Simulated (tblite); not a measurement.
## Run report: C$_{5}$H$_{9}$OPSi, geometry relaxation

C$_{5}$H$_{9}$OPSi, computed with GFN2-xTB geometry optimisation, gas phase (tblite 0.8.0).

It belongs to a series of runs on one base structure; here: constitutional isomer.

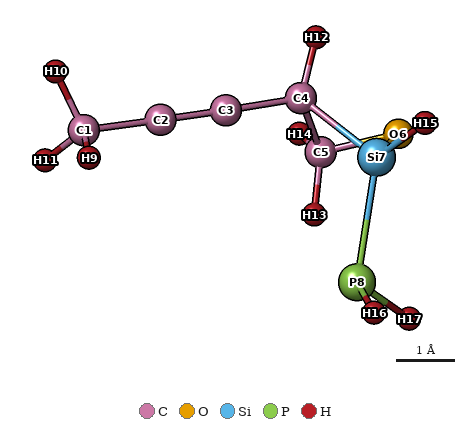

Figure 1. The structure as given in the input (ball-and-stick view, seen at a tilt; atoms are numbered from 1 in the order of the input).

Results in brief:

```tsv
quantity	value
outcome	converged
total energy	−641.1971 eV
hardware	1 CPU thread, shared host
wall time	1.8 s
peak memory	0.18 GiB
```

Input file:
```
{"job": {"kind": "relax", "xc": "GFN2-xTB", "basis": "xTB"}, "charge": 0, "multiplicity": 1}
C     -3.133500    -1.059700    -0.556700
C     -1.998300    -0.378900     0.084300
C     -1.039300     0.165300     0.647200
C      0.052800     0.834900     1.303800
C      0.906900     1.663400     0.409300
O      1.904200     1.540000     1.391600
Si     1.601800    -0.156300     1.277500
P      2.318300    -0.864800    -0.665600
H     -2.931600    -2.126600    -0.669100
H     -4.057800    -0.952200     0.096300
H     -3.400700    -0.537600    -1.494100
H     -0.195200     1.357800     2.249700
H      1.296300     1.144500    -0.489700
H      0.530800     2.680400     0.254400
H      1.948000    -0.948400     2.432800
H      2.688500    -2.279000    -0.633100
H      3.501700    -0.070900    -0.999100
```

The first line tells a small driver script what to run in tblite; the rest is the geometry in Å.

Launch command:
```bash
OMP_NUM_THREADS=1 python <driver script> task.json out
```

Output:
```
step      E/eV     max force
  0    -638.51530    5.004
  1    -639.01812   10.423
  2    -639.38296    7.169
  3    -639.85930    1.933
  4    -640.07707    1.001
  5    -640.27219    2.108
  6    -640.38633    1.608
  7    -640.47343    0.715
  8    -640.53843    0.899
  9    -640.59643    1.246
 10    -640.65103    1.007
 11    -640.69928    0.618
 12    -640.73426    0.583
 13    -640.77013    0.658
 14    -640.80627    0.624
 15    -640.83265    0.446
 16    -640.85075    0.277
 17    -640.86397    0.301
 18    -640.87638    0.339
 19    -640.89073    0.392
 20    -640.90713    0.381
 21    -640.92602    0.354
 22    -640.94670    0.362
 23    -640.96625    0.321
 24    -640.98358    0.354
 25    -640.99866    0.267
 26    -641.01154    0.227
 27    -641.02414    0.263
 28    -641.03702    0.267
 29    -641.04826    0.328
 30    -641.03830    0.797
 31    -641.06596    0.252
 32    -641.07414    0.222
 33    -641.09575    0.248
 34    -641.10037    0.214
 35    -641.10760    0.155
 36    -641.11193    0.199
 37    -641.11824    0.267
 38    -641.12253    0.241
 39    -641.12589    0.143
 40    -641.12843    0.160
 41    -641.13149    0.172
 42    -641.13534    0.212
 43    -641.13850    0.145
 44    -641.14093    0.102
 45    -641.14340    0.154
 46    -641.14645    0.163
 47    -641.15009    0.181
 48    -641.15347    0.168
 49    -641.15754    0.187
 50    -641.16112    0.145
 51    -641.16376    0.122
 52    -641.16528    0.088
 53    -641.16702    0.100
 54    -641.16884    0.115
 55    -641.17113    0.156
 56    -641.17312    0.119
 57    -641.17455    0.128
 58    -641.17550    0.090
 59    -641.17640    0.086
 60    -641.17717    0.062
 61    -641.17782    0.054
 62    -641.17824    0.051
 63    -641.17886    0.060
 64    -641.17944    0.064
 65    -641.17993    0.050
 66    -641.18026    0.050
 67    -641.18062    0.047
 68    -641.18111    0.063
 69    -641.18172    0.071
 70    -641.18229    0.058
 71    -641.18270    0.042
 72    -641.18302    0.041
 73    -641.18333    0.043
 74    -641.18365    0.043
 75    -641.18396    0.039
 76    -641.18427    0.036
 77    -641.18456    0.042
 78    -641.18486    0.046
 79    -641.18522    0.053
 80    -641.18565    0.060
 81    -641.18610    0.061
 82    -641.18645    0.040
 83    -641.18668    0.030
 84    -641.18685    0.029
 85    -641.18703    0.035
 86    -641.18721    0.033
 87    -641.18737    0.027
 88    -641.18750    0.031
 89    -641.18766    0.034
 90    -641.18783    0.032
 91    -641.18798    0.023
 92    -641.18810    0.022
 93    -641.18823    0.026
 94    -641.18842    0.030
 95    -641.18870    0.038
 96    -641.18913    0.044
 97    -641.18976    0.058
 98    -641.19061    0.070
 99    -641.19167    0.071
100    -641.19271    0.062
101    -641.19338    0.051
102    -641.19363    0.072
103    -641.19402    0.058
104    -641.19442    0.054
105    -641.19503    0.109
106    -641.19508    0.231
107    -641.19548    0.040
108    -641.19566    0.050
109    -641.19598    0.088
110    -641.19628    0.076
111    -641.19638    0.070
112    -641.19660    0.027
113    -641.19667    0.027
114    -641.19682    0.048
115    -641.19692    0.042
116    -641.19703    0.014
117    -641.19708    0.010
118    -641.19709    0.011
119    -641.19710    0.009
```

Trajectory as extended XYZ (Å, eV, eV/Å), 6 of the 120 frames kept, from step=0 to step=119:
```
17
Properties=species:S:1:pos:R:3:forces:R:3 step=0 energy=-638.51530
C    -3.1335   -1.0597   -0.5567   -0.6290   0.8450   0.8460
C    -1.9983   -0.3789    0.0843    2.1770   1.2330   1.3830
C    -1.0393    0.1653    0.6472   -3.9050  -1.3030  -1.4240
C     0.0528    0.8349    1.3038   -4.3640  -1.9200  -1.5180
C     0.9069    1.6634    0.4093   -0.3720   1.3460   0.7070
O     1.9042    1.5400    1.3916    3.9080   0.0480  -0.4920
Si    1.6018   -0.1563    1.2775    2.2310  -0.3390   2.4820
P     2.3183   -0.8648   -0.6656    0.0030  -0.5230  -1.8660
H    -2.9316   -2.1266   -0.6691   -0.0110   0.2570  -0.2780
H    -4.0578   -0.9522    0.0963    1.0520  -0.1460  -0.4820
H    -3.4007   -0.5376   -1.4941    0.3720  -0.5470   0.2430
H    -0.1952    1.3578    2.2497    0.1170  -0.3960  -0.7780
H     1.2963    1.1445   -0.4897   -0.9690   1.0810  -0.3470
H     0.5308    2.6804    0.2544    0.5120  -0.0200  -0.1380
H     1.9480   -0.9484    2.4328    0.1790   0.0380   0.3920
H     2.6885   -2.2790   -0.6331    0.3280   1.4490   0.4770
H     3.5017   -0.0709   -0.9991   -0.6320  -1.1030   0.7910
17
Properties=species:S:1:pos:R:3:forces:R:3 step=24 energy=-640.98358
C    -3.1877   -1.0441   -0.5899   -0.0320  -0.0530  -0.0480
C    -2.0220   -0.3983   -0.0264   -0.0750   0.0060  -0.0350
C    -1.0960    0.1717    0.4816    0.0360  -0.1080  -0.1780
C     0.0342    0.7183    1.1625    0.0770  -0.0410   0.0460
C     0.8663    1.8390    0.5204   -0.1040   0.0350   0.0820
O     2.1816    1.4125    0.8723   -0.1590  -0.0980  -0.0400
Si    1.7487   -0.1645    1.2087    0.2860  -0.0360  -0.0320
P     2.1930   -1.2328   -0.7395    0.1910   0.0270   0.2970
H    -2.9934   -2.1044   -0.7451    0.0540  -0.0600   0.0540
H    -4.0325   -0.9399    0.0923   -0.0020   0.0200  -0.0440
H    -3.4489   -0.6131   -1.5550    0.0020   0.1180   0.0090
H    -0.2919    1.0080    2.1646    0.1560   0.0790   0.0040
H     0.7972    1.8720   -0.5732   -0.1810   0.0100   0.1600
H     0.6708    2.8236    0.9428    0.0610   0.1090  -0.0500
H     2.3254   -0.5089    2.5155   -0.0940  -0.0470  -0.1490
H     2.8867   -2.3491   -0.2651   -0.1750   0.1780   0.0640
H     3.3615   -0.4779   -0.8270   -0.0400  -0.1370  -0.1410
17
Properties=species:S:1:pos:R:3:forces:R:3 step=48 energy=-641.15347
C    -3.1257   -1.0011   -0.6792    0.0310   0.0150  -0.0080
C    -1.9607   -0.4052   -0.0648   -0.0230   0.0440   0.0720
C    -1.0481    0.1289    0.5022    0.0840  -0.0710   0.1050
C     0.0721    0.6674    1.2179    0.0370   0.0570   0.0050
C     0.6775    1.9556    0.6504   -0.0030   0.1520   0.0150
O     2.0124    1.5334    0.3624   -0.1020  -0.0380  -0.0800
Si    1.8491   -0.0179    0.9143    0.0300  -0.0150   0.1650
P     2.2243   -1.5878   -0.6285   -0.0510  -0.0100   0.0250
H    -2.9496   -2.0613   -0.8515   -0.0050  -0.0450  -0.0250
H    -3.9853   -0.8872   -0.0176   -0.0160  -0.0010  -0.0500
H    -3.3347   -0.5165   -1.6307   -0.0480   0.0070  -0.0410
H    -0.1758    0.7665    2.2769   -0.0250  -0.0050  -0.0760
H     0.1989    2.3162   -0.2640    0.0530  -0.1060   0.0280
H     0.7156    2.7717    1.3747    0.0060  -0.0130   0.0040
H     2.5578   -0.1885    2.1984    0.0020   0.0350  -0.0870
H     2.8319   -2.4175    0.2971   -0.0260  -0.0610  -0.0460
H     3.4332   -1.0446   -1.0186    0.0560   0.0550  -0.0050
17
Properties=species:S:1:pos:R:3:forces:R:3 step=71 energy=-641.18270
C    -3.0671   -0.9733   -0.7038   -0.0100   0.0040  -0.0050
C    -1.9475   -0.4011    0.0136    0.0070  -0.0290  -0.0200
C    -1.0281    0.0695    0.6249   -0.0130  -0.0290   0.0280
C     0.0893    0.6540    1.3104   -0.0030  -0.0200  -0.0240
C     0.6181    1.9308    0.6470    0.0060   0.0080  -0.0180
O     1.9125    1.5054    0.2247    0.0070   0.0210   0.0130
Si    1.8624    0.0012    0.9129   -0.0260   0.0100   0.0080
P     2.1809   -1.5744   -0.6366   -0.0090   0.0020   0.0290
H    -2.8842   -2.0274   -0.9114    0.0210  -0.0020   0.0120
H    -3.9792   -0.8835   -0.1137   -0.0030   0.0000   0.0200
H    -3.2110   -0.4508   -1.6491    0.0160   0.0140  -0.0110
H    -0.1346    0.7816    2.3691    0.0030   0.0050  -0.0240
H     0.0401    2.2410   -0.2246    0.0110   0.0110   0.0000
H     0.7236    2.7697    1.3357    0.0000   0.0060   0.0140
H     2.6850   -0.0295    2.1334    0.0250  -0.0160  -0.0180
H     2.6890   -2.4998    0.2597   -0.0350   0.0040   0.0010
H     3.4439   -1.1016   -0.9525    0.0010   0.0100  -0.0050
17
Properties=species:S:1:pos:R:3:forces:R:3 step=95 energy=-641.18870
C    -3.0272   -0.9934   -0.7109    0.0040   0.0120  -0.0090
C    -1.9066   -0.4301    0.0114    0.0210   0.0020   0.0120
C    -0.9983    0.0494    0.6327   -0.0360   0.0000  -0.0120
C     0.1037    0.6602    1.3197    0.0130   0.0110  -0.0040
C     0.6074    1.9519    0.6608    0.0030  -0.0260   0.0030
O     1.9216    1.5629    0.2643   -0.0040  -0.0320  -0.0130
Si    1.8832    0.0395    0.9138    0.0140   0.0160   0.0060
P     2.1007   -1.5375   -0.6508    0.0190   0.0040  -0.0030
H    -2.8488   -2.0477   -0.9248   -0.0050   0.0300   0.0110
H    -3.9396   -0.8966   -0.1213    0.0120  -0.0270  -0.0020
H    -3.1614   -0.4584   -1.6515    0.0020  -0.0260  -0.0060
H    -0.1279    0.7781    2.3770    0.0190   0.0280   0.0070
H     0.0357    2.2384   -0.2230    0.0050   0.0150   0.0040
H     0.6786    2.7989    1.3442   -0.0140  -0.0100   0.0200
H     2.7602   -0.0195    2.0936   -0.0220  -0.0010  -0.0050
H     2.5061   -2.5116    0.2473   -0.0150   0.0150  -0.0170
H     3.4056   -1.1724   -0.9429   -0.0170  -0.0120   0.0090
17
Properties=species:S:1:pos:R:3:forces:R:3 step=119 energy=-641.19710
C    -2.8843   -1.0826   -0.7247   -0.0010   0.0000   0.0000
C    -1.8225   -0.4384    0.0180   -0.0020  -0.0040   0.0030
C    -0.9674    0.1032    0.6634    0.0080  -0.0030   0.0010
C     0.1257    0.7264    1.3537    0.0010   0.0020  -0.0010
C     0.6138    2.0330    0.7162    0.0000  -0.0010   0.0010
O     1.9098    1.6474    0.2579    0.0000   0.0000   0.0030
Si    1.8844    0.1078    0.8647    0.0010   0.0020  -0.0030
P     1.9317   -1.4247   -0.7562   -0.0030   0.0060  -0.0020
H    -2.6295   -2.1268   -0.9051   -0.0020  -0.0020  -0.0040
H    -3.8197   -1.0379   -0.1666   -0.0020   0.0040   0.0030
H    -3.0210   -0.5833   -1.6837   -0.0010   0.0000  -0.0020
H    -0.0860    0.8214    2.4170    0.0000   0.0010  -0.0030
H     0.0141    2.3584   -0.1347    0.0000   0.0020   0.0020
H     0.7172    2.8525    1.4290    0.0000  -0.0010  -0.0010
H     2.8115   -0.0059    1.9998   -0.0050   0.0020  -0.0040
H     1.9013   -2.4958    0.1207    0.0010  -0.0060   0.0010
H     3.3138   -1.4428   -0.8300    0.0060  -0.0020   0.0050
```

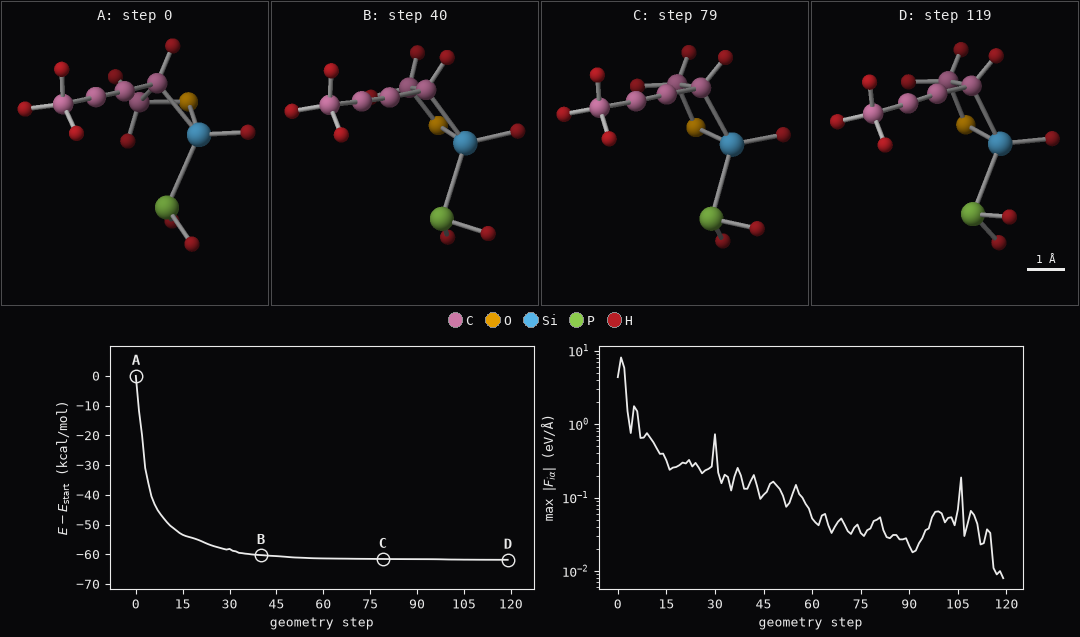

Figure 2. Frames of the relaxation (ball-and-stick view, seen at a tilt) above the curves, on which the letters mark them (steps are counted from 0).

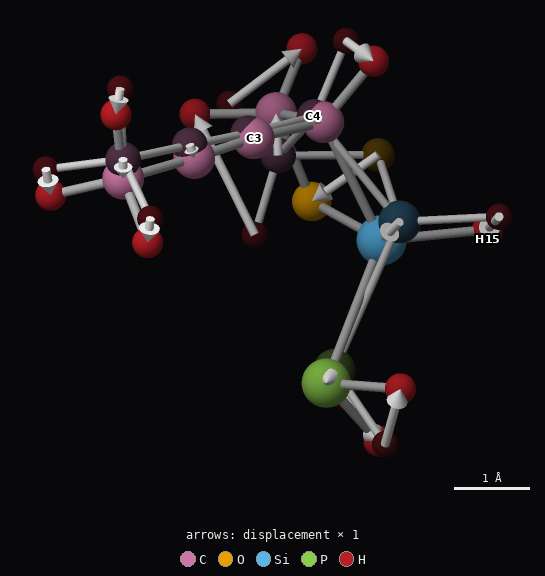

Figure 3. Start (faint) and end (solid) with the displacements as white arrows, at true length (ball-and-stick view, seen at a tilt). The two geometries are laid on each other by the best rigid fit. The energy falls by 61.8 kcal/mol in 119 geometry steps. The largest force component goes from 4.4 to 0.008 eV/Å. The largest move after the best rigid fit is that of H13, 1.81 Å. Largest moves by element: H 1.81 Å, O 1.12 Å, P 0.68 Å, C 0.57 Å, Si 0.56 Å. Distances before and after: C4–Si7 1.839 → 1.927 Å, P8–H16 1.462 → 1.385 Å, O6–Si7 1.727 → 1.655 Å, C1–H10 1.137 → 1.090 Å. Among the angles that change: Si7–P8–H16 112.1° → 94.1°, H16–P8–H17 109.0° → 92.6°, C4–C5–O6 86.5° → 101.1°. (Atoms are counted from 1 in the order of the input.)

Hardware used: one thread of Arm Neoverse N1. The machine was shared with other jobs.
